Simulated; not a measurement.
System: the Np⁸⁶⁺ ion, configuration [He] 2s2 2p3 (high spin). Theory: scalar-relativistic Kohn-Sham, Slater X-alpha with alpha = 0.648, spin-polarised, spherical densities, finite nucleus (computed with the in-house radial solver).

```
Z 93
configuration [He] 2s2 2p3
relativity scalar-relativistic
functional xalpha 0.648
spin polarised
nucleus finite rms 5.7436 fm
c 137.035999084
```

Wanted: the radial probability densities P² of 1s up and 2s up.

1s up: outer maximum at 0.00797 bohr, ⟨r⟩ = 0.0134 bohr, 0 nodes, eigenvalue −129.5 keV; 2s up: outer maximum at 0.0468 bohr, ⟨r⟩ = 0.0551 bohr, 1 node, eigenvalue −31.88 keV.

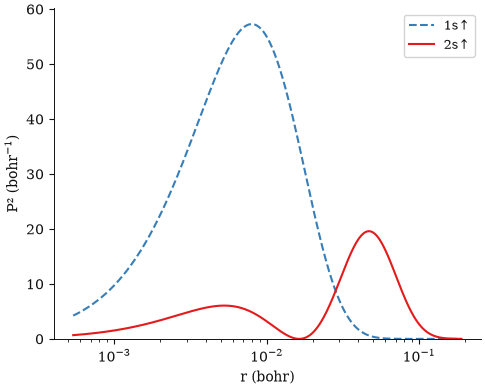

Timing: the run behind this took 0.08 s (wall time) on one thread (processor not recorded).
